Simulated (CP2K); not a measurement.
# HF/3-21G run of CsNa (NaCs)

Aim: the energy change on altering one bond length of CsNa (NaCs) at HF/3-21G, from 2 runs. 

Program for the calculation: CP2K 2026.2.

1 further run of the same task is left out (set aside as unsound or not needed).

### 1 Starting point

The species is CsNa (2 atoms), meant as a singlet with charge 0. SMILES: `[Na][Cs]`. Geometry: relaxed at PBE0-D4/def2-TZVP.

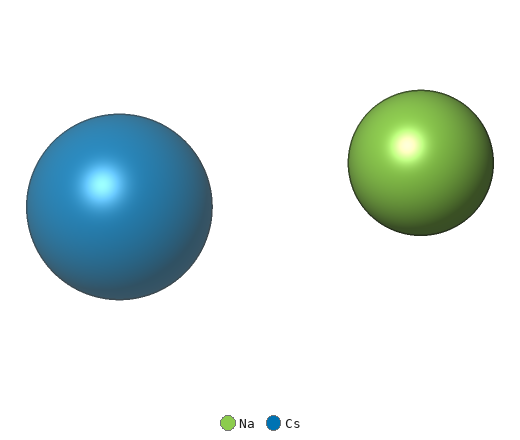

Viewed from a chosen angle; sodium green, caesium blue.

### 2 A single-point energy at HF/3-21G

mol.inp

```
&GLOBAL
    PROJECT_NAME mol
    RUN_TYPE ENERGY
    PRINT_LEVEL MEDIUM
&END
&FORCE_EVAL
    METHOD Quickstep
    &DFT
        BASIS_SET_FILE_NAME ./3_21g.basis
        POTENTIAL_FILE_NAME POTENTIAL
        &QS
            METHOD GAPW
            EPS_DEFAULT 1.0E-10
        &END
        &MGRID
            CUTOFF 280
            REL_CUTOFF 50
            NGRIDS 4
        &END
        &POISSON
            PERIODIC NONE
            POISSON_SOLVER MULTIPOLE
        &END
        &SCF
            SCF_GUESS ATOMIC
            EPS_SCF 1.0E-07
            MAX_SCF 80
            ADDED_MOS 3
            &DIAGONALIZATION
                ALGORITHM STANDARD
            &END
            &MIXING
                METHOD DIRECT_P_MIXING
                ALPHA 0.4
            &END
        &END
        &XC
            &XC_FUNCTIONAL NONE
            &END
            &HF
                FRACTION 1
                &SCREENING
                    EPS_SCHWARZ 1.0E-10
                &END
                &MEMORY
                    MAX_MEMORY 1050
                &END
            &END
        &END
        &PRINT
            &MOMENTS
                PERIODIC F
                REFERENCE COM
                MAX_MOMENT 1
            &END
            &MO ON
                ENERGIES T
                OCCUPATION_NUMBERS T
                NDIGITS 6
                &EACH
                    QS_SCF 0
                &END
                ADD_LAST NUMERIC
            &END
            &LOWDIN ON
            &END
            &HIRSHFELD OFF
            &END
            &MO_MOLDEN ON
                NDIGITS 8
            &END
        &END
    &END
    &SUBSYS
        &CELL
            ABC 9.4 9.4 13.3
            PERIODIC NONE
        &END
        &COORD
            SCALED T
            Na   0.50000000   0.50000000   0.35319925
            Cs   0.50000000   0.50000000   0.64680075
        &END
        &KIND Na
            BASIS_SET 3-21G
            POTENTIAL ALL
            LEBEDEV_GRID 194
            RADIAL_GRID 100
        &END
        &KIND Cs
            BASIS_SET 3-21G
            POTENTIAL ALL
            LEBEDEV_GRID 194
            RADIAL_GRID 100
            &POTENTIAL
                11 24 20
                0.50000000 0
            &END
        &END
    &END
&END
```

Launch:

```bash
$ OMP_NUM_THREADS=1 cp2k.psmp mol.inp > mol.out
```

Log:

```text
CP2K| version string:                                       CP2K version 2026.2
[...]
 GLOBAL| Method name                                                        CP2K
[...]
 GLOBAL| Run type                                                         ENERGY
[...]
 DFT| Spin restricted Kohn-Sham (RKS) calculation                            RKS
 DFT| Multiplicity                                                             1
[...]
 DFT| Charge                                                                   0
[...]
 QS| Method:                                                                GAPW
[...]
 QS| Density cutoff [a.u.]:                                                140.0
[...]
 QS| Relative density cutoff [a.u.]:                                        25.0
[...]
                             - Atoms:                                          2
[...]
                             - Spherical basis functions:                     48
[...]
 Number of electrons:                                                         66
[...]
     1 P_Mix/Diag. 0.40E+00    2.4     0.48662586     -7690.8919891799 -7.69E+03
[...]
    19 DIIS/Diag.  0.19E-07    0.3     0.00000001     -7690.9294192817  1.82E-12
  *** SCF run converged in    19 steps ***
[...]
  Overlap energy of the core charge distribution:               0.00000000000000
  Self energy of the core charge distribution:              -1845.24841175464348
  Core Hamiltonian energy:                                  -6625.87994108583462
  Hartree energy:                                             210.29733436464733
  Exchange-correlation energy:                                  0.00000000000000
  Hartree-Fock Exchange energy:                              -197.80398896650905
[...]
                     Mulliken Population Analysis
 #  Atom  Element  Kind  Atomic population                           Net charge
       1     Na       1         11.361725                             -0.361725
       2     Cs       2         54.638275                              0.361725
 # Total charge                             66.000000                  0.000000
[...]
  Dipole moment [Debye]
    X=  0.9781031E-08 Y=  0.9780965E-08 Z=  0.6819802E+01  Total=      6.8198023
 ENERGY| Total FORCE_EVAL ( QS ) energy [hartree]          -7690.929419281696937
[...]
```

Wall time 8.1 s (1 thread of Arm Neoverse V2, shared host); peak memory 0.56 GiB.

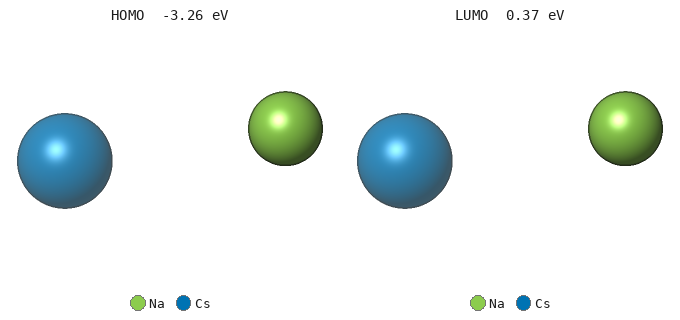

Frontier orbitals of this run, surfaces at ±0.2 Å^-3/2.

### 3 The distorted shape, same level

gas.inp

```
&GLOBAL
   PROJECT_NAME gas
   RUN_TYPE ENERGY
   PRINT_LEVEL MEDIUM
&END
&FORCE_EVAL
   METHOD QS
   &DFT
      BASIS_SET_FILE_NAME ./3_21g.basis
      POTENTIAL_FILE_NAME POTENTIAL
      # Quickstep
      &QS
         METHOD GAPW
         EPS_DEFAULT 1.0E-10
      &END
      &MGRID
         CUTOFF 280
         REL_CUTOFF 50
         NGRIDS 4
      &END
      &POISSON
         PERIODIC NONE
         POISSON_SOLVER MULTIPOLE
      &END
      # self-consistent field
      &SCF
         SCF_GUESS ATOMIC
         EPS_SCF 1.0E-06
         MAX_SCF 30
         &OT
            MINIMIZER DIIS
            PRECONDITIONER FULL_ALL
         &END
         &OUTER_SCF
            EPS_SCF 1.0E-06
            MAX_SCF 8
         &END
      &END
      &XC
         &XC_FUNCTIONAL NONE
         &END
         &HF
            FRACTION 1
            &SCREENING
               EPS_SCHWARZ 1.0E-10
            &END
            &MEMORY
               MAX_MEMORY 1050
            &END
         &END
      &END
      # extra output
      &PRINT
         &MOMENTS
            PERIODIC F
            REFERENCE COM
            MAX_MOMENT 1
         &END
         &MO_CUBES
            NLUMO 5
            NHOMO -1
            WRITE_CUBE F
         &END
         &LOWDIN ON
         &END
         &HIRSHFELD OFF
         &END
      &END
   &END
   &SUBSYS
      # box in angstrom
      &CELL
         ABC 9.4 9.4 15.3
         PERIODIC NONE
      &END
      &COORD
         Na     0.000000     0.000000    -2.211790
         Cs     0.000000     0.000000     3.645610
      &END
      &TOPOLOGY
         &CENTER_COORDINATES
         &END
      &END
      &KIND Na
         BASIS_SET 3-21G
         POTENTIAL ALL
         LEBEDEV_GRID 194
         RADIAL_GRID 100
      &END
      &KIND Cs
         BASIS_SET 3-21G
         POTENTIAL ALL
         LEBEDEV_GRID 194
         RADIAL_GRID 100
         &POTENTIAL
            11 24 20
            0.50000000 0
         &END
      &END
   &END
&END
```

Launch:

```bash
$ OMP_NUM_THREADS=1 cp2k.psmp -i gas.inp > gas.out 2>&1
```

Log:

```text
CP2K| version string:                                       CP2K version 2026.2
[...]
 GLOBAL| Method name                                                        CP2K
[...]
 GLOBAL| Run type                                                         ENERGY
[...]
 DFT| Spin restricted Kohn-Sham (RKS) calculation                            RKS
 DFT| Multiplicity                                                             1
[...]
 DFT| Charge                                                                   0
[...]
 QS| Method:                                                                GAPW
[...]
 QS| Density cutoff [a.u.]:                                                140.0
[...]
 QS| Relative density cutoff [a.u.]:                                        25.0
[...]
                             - Atoms:                                          2
[...]
                             - Spherical basis functions:                     48
[...]
 Number of electrons:                                                         66
[...]
     1 OT DIIS     0.15E+00    2.4     0.95317208     -7545.5861734869 -7.55E+03
[...]
     9 OT DIIS     0.15E+00    0.3     0.00000042     -7690.9153533156  2.65E-09
  *** SCF run converged in     9 steps ***
[...]
  Overlap energy of the core charge distribution:               0.00000000000000
  Self energy of the core charge distribution:              -1845.24841175464348
  Core Hamiltonian energy:                                  -6625.92523449189684
  Hartree energy:                                             210.35149110097913
  Exchange-correlation energy:                                  0.00000000000000
  Hartree-Fock Exchange energy:                              -197.77287574423445
[...]
                     Mulliken Population Analysis
 #  Atom  Element  Kind  Atomic population                           Net charge
       1     Na       1         11.298706                             -0.298706
       2     Cs       2         54.701294                              0.298706
 # Total charge                             66.000000                  0.000000
[...]
  Dipole moment [Debye]
    X= -0.1614015E-04 Y=  0.1224088E-03 Z=  0.8264402E+01  Total=      8.2644023
[...]
 HOMO - LUMO gap [eV] :    2.763010
 ENERGY| Total FORCE_EVAL ( QS ) energy [hartree]          -7690.915353315616812
[...]
```

It took 15 s on 1 thread of Arm Neoverse V2, shared host; peak memory 0.63 GiB.

### 4 Summary of results

At HF/3-21G:

| quantity | value |
| --- | --- |
| first shape: total energy | -7690.92942 Eh |
| first shape: dipole moment | 6.82 D |
| first shape: HOMO energy | -3.26 eV |
| first shape: LUMO energy | 0.37 eV |
| first shape: HOMO–LUMO gap | 3.63 eV |
| distorted shape: total energy | -7690.91535 Eh |
| distorted shape: dipole moment | 8.26 D |
| distorted shape: HOMO energy | -2.81 eV |
| distorted shape: LUMO energy | -0.05 eV |
| distorted shape: HOMO–LUMO gap | 2.76 eV |
| energy change with the Na1–Cs2 bond stretched from 3.905 to 5.857 Å | 0.383 eV |

**Reading.** With the Na1–Cs2 bond stretched from 3.905 to 5.857 Å the energy rises by 0.38 eV (36.9 kJ/mol). The first shape isn't relaxed at this level, so the change isn't measured from a minimum. A restricted reference can't describe the breaking bond well at this length. Relativity is left out (first shape) although the molecule holds a heavy atom. Relativity is left out (distorted shape) although the molecule holds a heavy atom.
